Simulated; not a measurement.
# Dielectric response of RbMgF3 (001), MgF2 faces films, part 3 of 4

Wanted: ε of perovskite RbMgF3 (001), MgF2 faces by finite fields on slabs, and the band edges against the vacuum where run.

Plane-wave DFT, PBEsol, built-in PAW.

So far, gap on the k-mesh (eV): step 2 (relaxation, 13 atoms, units 2) 6.02; step 3 (applied field, field 0.1 V/Å) 5.63; step 4 (applied field, field -0.1 V/Å) 5.63; step 6 (field 0.03 V/Å, other threshold, other force threshold) 5.99; step 7 (field -0.03 V/Å, other threshold, other force threshold) 5.99.

## 9. Relaxation, 18 atoms, units 3

This step: plane-wave DFT, PBEsol, built-in PAW.

System of this step: RbMgF3 (001), MgF2 faces, 3 units. The cell holds 18 atoms: 4 Mg, 11 F and 3 Rb. Cell: a = 4.060 Å, b = 4.060 Å, c = 30.180 Å, α = 90.0°, β = 90.0°, γ = 90.0°. It derives from RbMgF3 (perovskite RbMgF3). Vacuum lies along c.

The next thickness, treated alike, so that differences show the interior and the faces cancel.

input.yaml reads:

```yaml
crystal:
  lattice:
    - [4.06, 0.0, 0.0]
    - [0.0, 4.06, 0.0]
    - [0.0, 0.0, 30.18]
  atoms:
    - { symbol: Mg, position: [0.5, 0.5, 0.2982107356] }
    - { symbol: F, position: [0.0, 0.5, 0.2982107356] }
    - { symbol: F, position: [0.5, 0.0, 0.2982107356] }
    - { symbol: Rb, position: [0.0, 0.0, 0.3654738237] }
    - { symbol: F, position: [0.5, 0.5, 0.3654738237] }
    - { symbol: Mg, position: [0.5, 0.5, 0.4327369119] }
    - { symbol: F, position: [0.0, 0.5, 0.4327369119] }
    - { symbol: F, position: [0.5, 0.0, 0.4327369119] }
    - { symbol: Rb, position: [0.0, 0.0, 0.5] }
    - { symbol: F, position: [0.5, 0.5, 0.5] }
    - { symbol: Mg, position: [0.5, 0.5, 0.5672630881] }
    - { symbol: F, position: [0.0, 0.5, 0.5672630881] }
    - { symbol: F, position: [0.5, 0.0, 0.5672630881] }
    - { symbol: Rb, position: [0.0, 0.0, 0.6345261763] }
    - { symbol: F, position: [0.5, 0.5, 0.6345261763] }
    - { symbol: Mg, position: [0.5, 0.5, 0.7017892644] }
    - { symbol: F, position: [0.0, 0.5, 0.7017892644] }
    - { symbol: F, position: [0.5, 0.0, 0.7017892644] }
kpoints:
  mp_grid: { grid: [6, 6, 1] }
hamiltonian:
  xc: pbesol
scf:
  occupations: { method: fixed }
  convergence: { dr2_threshold: 1.0e-09 }
efield:
  axis: 3
  dipole_correction: true
  ramp_position: 0.97
  ramp_width: 0.06
relax:
  f_tol: 0.003
  max_steps: 100
output:
  eigenvalues: true
  write_potential: true
  write_density: true
  volumetric_format: npy
  elf: true
```

Run with:

```console
dft run input.yaml --threads 4 --pin off --max-ram 12288MiB --backend cpu --events-out ev --progress --plain --runs-dir out
```

Numbers of over 12 decimals in the logs are rounded to 6 here.

The log of the run:

```text
[...]
Crystal: 18 atoms, lattice volume = 497.475 Å³
Basis set: ecut = 420 eV, 9757 PW (Γ), exchange–correlation on 60×60×432 points (8 copies of the dense FFT grid, shifted against one another)
Bands: 90, of which v1, the nominal top of the filled ones, is band 72 counted from 1 (71 counted from 0)
Symmetry: 8 space group operations
k-points: 10 of 36
[...]
- { symbol: F, position: [0.5, 0.5, 0.500000] }
    - { symbol: Mg, position: [0.5, 0.5, 0.567056] }
    - { symbol: F, position: [0, 0.5, 0.567518] }
    - { symbol: F, position: [0.5, 0.0, 0.567518] }
    - { symbol: Rb, position: [0, 0.0, 0.636590] }
    - { symbol: F, position: [0.5, 0.5, 0.634133] }
    - { symbol: Mg, position: [0.5, 0.5, 0.699360] }
    - { symbol: F, position: [0, 0.5, 0.703809] }
    - { symbol: F, position: [0.5, 0.0, 0.703809] }
[key lines of the parts left out:]
SCF converged after 8 iterations
Free energy (F): -26131.527586 eV
Fermi energy:    -2.310647 eV
Dipole field:    D = 0.000000 V/Å  (p = 0.000000 e·Å, saw-weighted, corrected)
Work function:   Φ+ = 7.4411 eV   Φ− = 7.4411 eV
```

The job ended after 95 s (4 threads of Arm Neoverse V1, shared host; peak memory 1.3 GiB).

Step by step:

| step | energy less that of the first step (eV) | largest force component (eV/Å) |
| --- | --- | --- |
| 1 | 0.0000 | 1.0973 |
| 2 | -0.1190 | 0.3656 |
| 3 | -0.1352 | 0.1263 |
| 4 | -0.1429 | 0.0557 |
| 5 | -0.1438 | 0.0326 |
| 6 | -0.1439 | 0.0008 |

Forces are held to the 8 operations that the run works with; a distortion that breaks them can't arise in this run.

The atoms that moved most (Å):

```
atom     dx     dy      dz  length
Mg16  0.000  0.000  -0.073   0.073
 Mg1  0.000  0.000   0.073   0.073
Rb14  0.000  0.000   0.062   0.062
 Rb4  0.000  0.000  -0.062   0.062
 F17  0.000  0.000   0.061   0.061
 F18  0.000  0.000   0.061   0.061
  F3  0.000  0.000  -0.061   0.061
  F2  0.000  0.000  -0.061   0.061
```

The relaxation took 6 steps and lowered the energy by 0.14 eV; the largest force on the free atoms ends at 7.9e-4 eV/Å.

The gap is 6.07 eV, with the valence edge 7.44 eV and the conduction edge 1.38 eV under the upper vacuum level.

## 10. Atoms held, 18 atoms, units 3, field 0.1 V/Å

input.yaml reads:

```yaml
crystal:
  lattice:
    - [4.06, 0.0, 0.0]
    - [0.0, 4.06, 0.0]
    - [0.0, 0.0, 30.18]
  atoms:
    - { symbol: Mg, position: [0.5, 0.5, 0.3006395458] }
    - { symbol: F, position: [0.0, 0.5, 0.2961914999] }
    - { symbol: F, position: [0.5, 0.0, 0.2961914999] }
    - { symbol: Rb, position: [0.0, 0.0, 0.3634104786] }
    - { symbol: F, position: [0.5, 0.5, 0.3658673474] }
    - { symbol: Mg, position: [0.5, 0.5, 0.4329441919] }
    - { symbol: F, position: [0.0, 0.5, 0.4324815566] }
    - { symbol: F, position: [0.5, 0.0, 0.4324815566] }
    - { symbol: Rb, position: [0.0, 0.0, 0.5000000002] }
    - { symbol: F, position: [0.5, 0.5, 0.4999999997] }
    - { symbol: Mg, position: [0.5, 0.5, 0.5670558075] }
    - { symbol: F, position: [0.0, 0.5, 0.5675184436] }
    - { symbol: F, position: [0.5, 0.0, 0.5675184436] }
    - { symbol: Rb, position: [0.0, 0.0, 0.6365895222] }
    - { symbol: F, position: [0.5, 0.5, 0.6341326522] }
    - { symbol: Mg, position: [0.5, 0.5, 0.6993604539] }
    - { symbol: F, position: [0.0, 0.5, 0.7038085002] }
    - { symbol: F, position: [0.5, 0.0, 0.7038085002] }
kpoints:
  mp_grid: { grid: [6, 6, 1] }
hamiltonian:
  xc: pbesol
scf:
  occupations: { method: fixed }
  convergence: { dr2_threshold: 1.0e-10 }
efield:
  axis: 3
  dipole_correction: true
  ramp_position: 0.9681
  ramp_width: 0.0638
  amplitude: 0.1
output:
  write_potential: true
  write_density: true
  volumetric_format: npy
```

The log of the run:

```text
[...]
Crystal: 18 atoms, lattice volume = 497.475 Å³
Basis set: ecut = 420 eV, 9757 PW (Γ)
Bands: 90, of which v1, the nominal top of the filled ones, is band 72 counted from 1 (71 counted from 0)
Symmetry: 8 space group operations
k-points: 10 of 36
[...]
k-point 0: bands = [... 68 lower, -3.0085, -2.7881, -2.4933, -2.4933, 3.4298, 4.1081, 4.6199, 4.9342, ... 14 higher]
  k-point 1: bands = [... 68 lower, -2.9859, -2.7900, -2.5958, -2.5725, 3.7510, 4.4679, 4.9369, 5.2825, ... 14 higher]
  k-point 2: bands = [... 68 lower, -2.9703, -2.8131, -2.7524, -2.7180, 4.5554, 5.3208, 5.7572, 6.2715, ... 14 higher]
  k-point 9: bands = [... 68 lower, -2.7647, -2.6859, -2.5830, -2.0392, 6.6479, 7.0864, 7.2853, 7.3162, ... 14 higher]
[key lines of the parts left out:]
SCF converged after 12 iterations
Free energy (F): -26131.530571 eV
Fermi energy:    -2.039158 eV
Dipole field:    D = 0.027138 V/Å  (p = 0.074609 e·Å, saw-weighted, corrected)
```

Wall time 20 s (4 threads); peak memory 1.3 GiB; 78 s of CPU time.

The dipole is 0.0746 e·Å, and the gap on the mesh 5.469 eV.

## 11. Atoms held, 18 atoms, units 3, field -0.1 V/Å

Edit input.yaml of step 10 so:

```diff
@@ -36,3 +36,3 @@
   ramp_width: 0.0638
-  amplitude: 0.1
+  amplitude: -0.1
 output:
```

The log of the run:

```text
[...]
Crystal: 18 atoms, lattice volume = 497.475 Å³
Basis set: ecut = 420 eV, 9757 PW (Γ)
Bands: 90, of which v1, the nominal top of the filled ones, is band 72 counted from 1 (71 counted from 0)
Symmetry: 8 space group operations
k-points: 10 of 36
[...]
k-point 0: bands = [... 68 lower, -3.0085, -2.7881, -2.4933, -2.4933, 3.4298, 4.1082, 4.6199, 4.9342, ... 14 higher]
  k-point 1: bands = [... 68 lower, -2.9859, -2.7900, -2.5958, -2.5725, 3.7510, 4.4679, 4.9369, 5.2825, ... 14 higher]
  k-point 2: bands = [... 68 lower, -2.9703, -2.8131, -2.7524, -2.7180, 4.5554, 5.3208, 5.7572, 6.2715, ... 14 higher]
  k-point 9: bands = [... 68 lower, -2.7647, -2.6859, -2.5830, -2.0392, 6.6479, 7.0864, 7.2853, 7.3162, ... 14 higher]
[key lines of the parts left out:]
SCF converged after 12 iterations
Free energy (F): -26131.530571 eV
Fermi energy:    -2.039157 eV
Dipole field:    D = -0.027138 V/Å  (p = -0.074609 e·Å, saw-weighted, corrected)
```

Elapsed: 20 s, on 4 threads; peak memory 1.3 GiB.

The dipole is -0.0746 e·Å, and the gap on the mesh 5.469 eV.

## 12. Response with the atoms held, 18 atoms, units 3

This step: plane-wave DFT, PBEsol, built-in PAW; response to a field along the normal, atoms held.

Local field over the applied field, running mean. From the potentials at -0.1 and 0.1 V/Å; running mean over 4.06 Å, taken twice. Local field over applied field against z:

| z (Å) | local field over applied field |
| --- | --- |
| 6 | 0.908 |
| 8 | 0.690 |
| 10 | 0.497 |
| 12 | 0.443 |
| 14 | 0.445 |
| 16 | 0.445 |
| 18 | 0.443 |
| 20 | 0.487 |
| 22 | 0.667 |
| 24 | 0.893 |

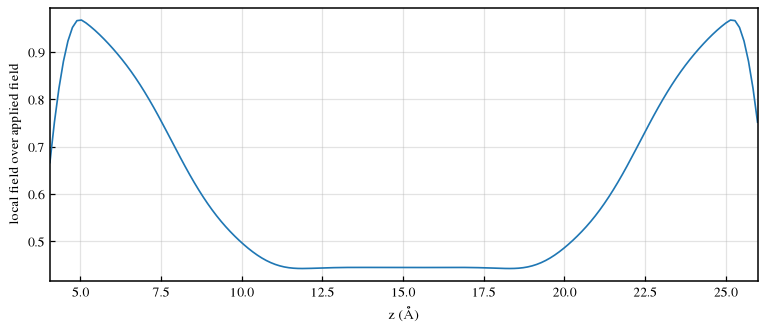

Local field over applied field against z.

The induced dipole is that of a conductor 8.19 Å thick.

## 13. Relaxing the slab, 28 atoms, units 5

This step: plane-wave DFT, PBEsol, built-in PAW.

System of this step: RbMgF3 (001), MgF2 faces, 5 units. The cell holds 28 atoms: 6 Mg, 17 F and 5 Rb. Cell: a = 4.060 Å, b = 4.060 Å, c = 38.300 Å, α = 90.0°, β = 90.0°, γ = 90.0°. It derives from RbMgF3 (perovskite RbMgF3). Vacuum lies along c.

The next thickness, treated alike, so that differences show the interior and the faces cancel.

input.yaml reads:

```yaml
crystal:
  lattice:
    - [4.06, 0.0, 0.0]
    - [0.0, 4.06, 0.0]
    - [0.0, 0.0, 38.3]
  atoms:
    - { symbol: Mg, position: [0.5, 0.5, 0.2349869452] }
    - { symbol: F, position: [0.0, 0.5, 0.2349869452] }
    - { symbol: F, position: [0.5, 0.0, 0.2349869452] }
    - { symbol: Rb, position: [0.0, 0.0, 0.2879895561] }
    - { symbol: F, position: [0.5, 0.5, 0.2879895561] }
    - { symbol: Mg, position: [0.5, 0.5, 0.3409921671] }
    - { symbol: F, position: [0.0, 0.5, 0.3409921671] }
    - { symbol: F, position: [0.5, 0.0, 0.3409921671] }
    - { symbol: Rb, position: [0.0, 0.0, 0.3939947781] }
    - { symbol: F, position: [0.5, 0.5, 0.3939947781] }
    - { symbol: Mg, position: [0.5, 0.5, 0.446997389] }
    - { symbol: F, position: [0.0, 0.5, 0.446997389] }
    - { symbol: F, position: [0.5, 0.0, 0.446997389] }
    - { symbol: Rb, position: [0.0, 0.0, 0.5] }
    - { symbol: F, position: [0.5, 0.5, 0.5] }
    - { symbol: Mg, position: [0.5, 0.5, 0.553002611] }
    - { symbol: F, position: [0.0, 0.5, 0.553002611] }
    - { symbol: F, position: [0.5, 0.0, 0.553002611] }
    - { symbol: Rb, position: [0.0, 0.0, 0.6060052219] }
    - { symbol: F, position: [0.5, 0.5, 0.6060052219] }
    - { symbol: Mg, position: [0.5, 0.5, 0.6590078329] }
    - { symbol: F, position: [0.0, 0.5, 0.6590078329] }
    - { symbol: F, position: [0.5, 0.0, 0.6590078329] }
    - { symbol: Rb, position: [0.0, 0.0, 0.7120104439] }
    - { symbol: F, position: [0.5, 0.5, 0.7120104439] }
    - { symbol: Mg, position: [0.5, 0.5, 0.7650130548] }
    - { symbol: F, position: [0.0, 0.5, 0.7650130548] }
    - { symbol: F, position: [0.5, 0.0, 0.7650130548] }
kpoints:
  mp_grid: { grid: [6, 6, 1] }
hamiltonian:
  xc: pbesol
scf:
  occupations: { method: fixed }
  convergence: { dr2_threshold: 1.0e-09 }
efield:
  axis: 3
  dipole_correction: true
  ramp_position: 0.97
  ramp_width: 0.06
relax:
  f_tol: 0.003
  max_steps: 100
output:
  eigenvalues: true
  dos: { projected: true, e_range: [-7, 7] }
  write_potential: true
  write_density: true
  volumetric_format: npy
checkpoint:
  write: rel5.run
  compress: false
  write_wavefunctions: false
```

The log of the run:

```text
[...]
Crystal: 28 atoms, lattice volume = 631.322 Å³
Basis set: ecut = 420 eV, 12401 PW (Γ), exchange–correlation on 60×60×540 points (8 copies of the dense FFT grid, shifted against one another)
Bands: 140, of which v1, the nominal top of the filled ones, is band 112 counted from 1 (111 counted from 0)
Symmetry: 8 space group operations
k-points: 10 of 36
[...]
- { symbol: Mg, position: [0.5, 0.5, 0.658904] }
[...]
- { symbol: F, position: [0.5, 0, 0.659310] }
    - { symbol: Rb, position: [3.1608251953459837e-18, 0, 0.713735] }
    - { symbol: F, position: [0.5, 0.5, 0.711778] }
    - { symbol: Mg, position: [0.5, 0.5, 0.763178] }
    - { symbol: F, position: [3.0687546803312707e-18, 0.5, 0.766687] }
    - { symbol: F, position: [0.5, 0, 0.766687] }
[key lines of the parts left out:]
SCF converged after 8 iterations
Free energy (F): -41208.152418 eV
Fermi energy:    -1.047275 eV
Dipole field:    D = -0.000000 V/Å  (p = -0.000001 e·Å, saw-weighted, corrected)
Work function:   Φ+ = 7.4420 eV   Φ− = 7.4420 eV
```

The job ended after 4 min (4 threads; peak memory 2.1 GiB; 16 min of CPU time).

Step by step:

```
step  energy less that of the first step (eV)  largest force component (eV/Å)
   1                                   0.0000                          1.0973
   2                                  -0.1191                          0.3657
   3                                  -0.1354                          0.1263
   4                                  -0.1433                          0.0529
   5                                  -0.1440                          0.0309
   6                                  -0.1442                          0.0018
```

The run keeps the 8 symmetry operations that it works with, so distortions that break them were not tested.

The atoms that moved most (Å):

```
atom     dx     dy      dz  length
 Mg1  0.000  0.000   0.070   0.070
Mg26  0.000  0.000  -0.070   0.070
 Rb4  0.000  0.000  -0.066   0.066
Rb24  0.000  0.000   0.066   0.066
  F2  0.000  0.000  -0.064   0.064
  F3  0.000  0.000  -0.064   0.064
 F27  0.000  0.000   0.064   0.064
 F28  0.000  0.000   0.064   0.064
```

Running mean over 4.06 Å of the planar mean; the ramp of the sawtooth is left out. Table of electron's electrostatic potential energy less the highest filled level by z:

```
z (Å)  electron's electrostatic potential energy less the highest filled level (eV)
  5.0                                                                          7.44
  7.5                                                                          4.10
 10.0                                                                         -1.21
 12.5                                                                         -1.35
 15.0                                                                         -1.41
 17.5                                                                         -1.40
 20.0                                                                         -1.42
 22.5                                                                         -1.43
 25.0                                                                         -1.27
 27.5                                                                         -1.41
 30.0                                                                          3.22
 32.5                                                                          7.41
```

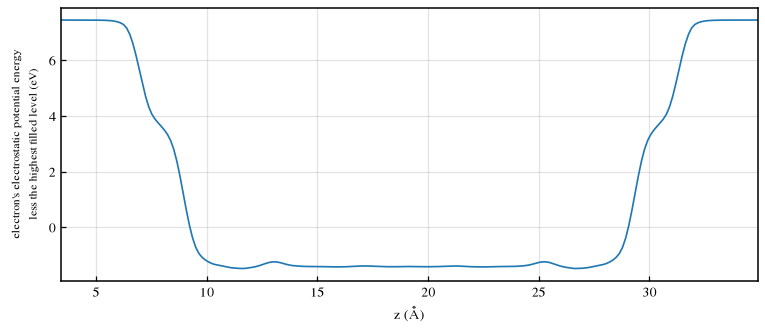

Electron's electrostatic potential energy less the highest filled level, plotted against z.

The relaxation took 6 steps and lowered the energy by 0.14 eV; the largest force on the free atoms ends at 0.0018 eV/Å.

The gap is 6.09 eV, with the valence edge 7.44 eV and the conduction edge 1.35 eV under the upper vacuum level.

## 14. Single point, 28 atoms, units 5, field 0.1 V/Å

input.yaml reads:

```yaml
crystal:
  lattice:
    - [4.06, 0.0, 0.0]
    - [0.0, 4.06, 0.0]
    - [0.0, 0.0, 38.3]
  atoms:
    - { symbol: Mg, position: [0.5, 0.5, 0.2368220463] }
    - { symbol: F, position: [0.0, 0.5, 0.2333126146] }
    - { symbol: F, position: [0.5, 0.0, 0.2333126146] }
    - { symbol: Rb, position: [0.0, 0.0, 0.2862649907] }
    - { symbol: F, position: [0.5, 0.5, 0.2882218288] }
    - { symbol: Mg, position: [0.5, 0.5, 0.3410961235] }
    - { symbol: F, position: [0.0, 0.5, 0.3406901253] }
    - { symbol: F, position: [0.5, 0.0, 0.3406901253] }
    - { symbol: Rb, position: [0.0, 0.0, 0.3937547914] }
    - { symbol: F, position: [0.5, 0.5, 0.3939611071] }
    - { symbol: Mg, position: [0.5, 0.5, 0.4469767101] }
    - { symbol: F, position: [0.0, 0.5, 0.4469386678] }
    - { symbol: F, position: [0.5, 0.0, 0.4469386678] }
    - { symbol: Rb, position: [0.0, 0.0, 0.499999996] }
    - { symbol: F, position: [0.5, 0.5, 0.5000000017] }
    - { symbol: Mg, position: [0.5, 0.5, 0.5530232874] }
    - { symbol: F, position: [0.0, 0.5, 0.5530613371] }
    - { symbol: F, position: [0.5, 0.0, 0.5530613371] }
    - { symbol: Rb, position: [0.0, 0.0, 0.6062452035] }
    - { symbol: F, position: [0.5, 0.5, 0.6060388947] }
    - { symbol: Mg, position: [0.5, 0.5, 0.6589038758] }
    - { symbol: F, position: [0.0, 0.5, 0.6593098748] }
    - { symbol: F, position: [0.5, 0.0, 0.6593098748] }
    - { symbol: Rb, position: [0.0, 0.0, 0.7137350085] }
    - { symbol: F, position: [0.5, 0.5, 0.7117781711] }
    - { symbol: Mg, position: [0.5, 0.5, 0.7631779537] }
    - { symbol: F, position: [0.0, 0.5, 0.7666873852] }
    - { symbol: F, position: [0.5, 0.0, 0.7666873852] }
kpoints:
  mp_grid: { grid: [6, 6, 1] }
hamiltonian:
  xc: pbesol
scf:
  occupations: { method: fixed }
  convergence: { dr2_threshold: 1.0e-10 }
efield:
  axis: 3
  dipole_correction: true
  ramp_position: 0.97
  ramp_width: 0.06
  amplitude: 0.1
output:
  write_potential: true
  write_density: true
  volumetric_format: npy
```

The log of the run:

```text
[...]
Crystal: 28 atoms, lattice volume = 631.322 Å³
Basis set: ecut = 420 eV, 12401 PW (Γ)
Bands: 140, of which v1, the nominal top of the filled ones, is band 112 counted from 1 (111 counted from 0)
Symmetry: 8 space group operations
k-points: 10 of 36
[...]
k-point 0: bands = [... 108 lower, -1.5656, -1.3445, -1.0496, -1.0496, 4.5141, 5.5361, 5.6627, 5.8990, ... 24 higher]
  k-point 1: bands = [... 108 lower, -1.5414, -1.3462, -1.1520, -1.1288, 4.8351, 5.9089, 6.0336, 6.2572, ... 24 higher]
  k-point 2: bands = [... 108 lower, -1.5247, -1.3690, -1.3088, -1.2740, 5.6395, 6.7642, 6.8798, 7.3103, ... 24 higher]
  k-point 9: bands = [... 108 lower, -1.3198, -1.3198, -1.2469, -0.5955, 7.7310, 8.1730, 8.3884, 8.3884, ... 24 higher]
[key lines of the parts left out:]
SCF converged after 12 iterations
Free energy (F): -41208.157552 eV
Fermi energy:    -0.595544 eV
Dipole field:    D = 0.033189 V/Å  (p = 0.115794 e·Å, saw-weighted, corrected)
```

Elapsed: 49 s, on 4 threads; peak memory 2.2 GiB.

The dipole is 0.116 e·Å, and the gap on the mesh 5.110 eV.

## 15. Atoms held, 28 atoms, units 5, field -0.1 V/Å

Edit input.yaml of step 14 so:

```diff
@@ -46,3 +46,3 @@
   ramp_width: 0.06
-  amplitude: 0.1
+  amplitude: -0.1
 output:
```

The log of the run:

```text
[...]
Crystal: 28 atoms, lattice volume = 631.322 Å³
Basis set: ecut = 420 eV, 12401 PW (Γ)
Bands: 140, of which v1, the nominal top of the filled ones, is band 112 counted from 1 (111 counted from 0)
Symmetry: 8 space group operations
k-points: 10 of 36
[...]
k-point 0: bands = [... 108 lower, -1.5656, -1.3445, -1.0496, -1.0496, 4.5141, 5.5361, 5.6627, 5.8990, ... 24 higher]
  k-point 1: bands = [... 108 lower, -1.5414, -1.3462, -1.1520, -1.1288, 4.8351, 5.9089, 6.0336, 6.2572, ... 24 higher]
  k-point 2: bands = [... 108 lower, -1.5247, -1.3690, -1.3088, -1.2740, 5.6395, 6.7642, 6.8798, 7.3103, ... 24 higher]
  k-point 9: bands = [... 108 lower, -1.3198, -1.3198, -1.2469, -0.5955, 7.7310, 8.1730, 8.3884, 8.3884, ... 24 higher]
[key lines of the parts left out:]
SCF converged after 12 iterations
Free energy (F): -41208.157553 eV
Fermi energy:    -0.595550 eV
Dipole field:    D = -0.033190 V/Å  (p = -0.115796 e·Å, saw-weighted, corrected)
```

Elapsed: 49 s, on 4 threads; peak memory 2.2 GiB; 3.2 min of CPU time.

The dipole is -0.116 e·Å, and the gap on the mesh 5.110 eV.

## 16. Response with the atoms held, 28 atoms, units 5

This step: plane-wave DFT, PBEsol, built-in PAW; response to a field along the normal, atoms held.

Local field over the applied field, running mean. From the potentials at -0.1 and 0.1 V/Å; running mean over 4.06 Å, taken twice. Table of local field over applied field by z:

```csv
z (Å),local field over applied field
5.0,0.952
7.5,0.754
10.0,0.497
12.5,0.444
15.0,0.444
17.5,0.444
20.0,0.444
22.5,0.444
25.0,0.445
27.5,0.458
30.0,0.651
32.5,0.922
```

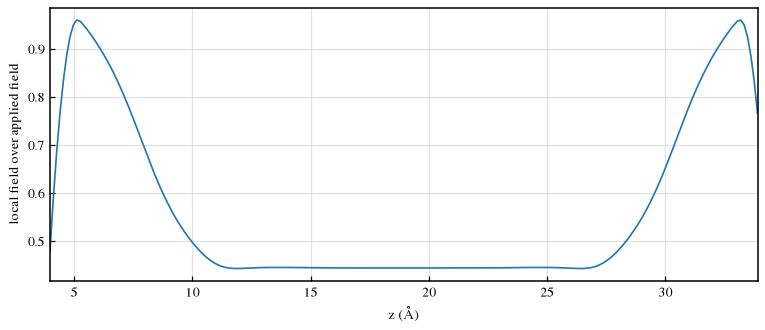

Local field over applied field against z.

The induced dipole is that of a conductor 12.71 Å thick.

(Continued in part 4 of 4.)

[Logs are printed without paths, hosts, clocks, repeated set-up lines and the standing remarks that a program may print on its own settings, such as how far it seeks lower states.]

[Hosts, paths, dates, database ids (printed as entryN), source tags and the programs' standing remarks are cut or masked in the printed files.]

[Maps of the electrostatic potential energy from the program leave out the sawtooth potential of an applied field or a dipole correction, so their vacuum need not be flat; planar profiles and work functions include it.]
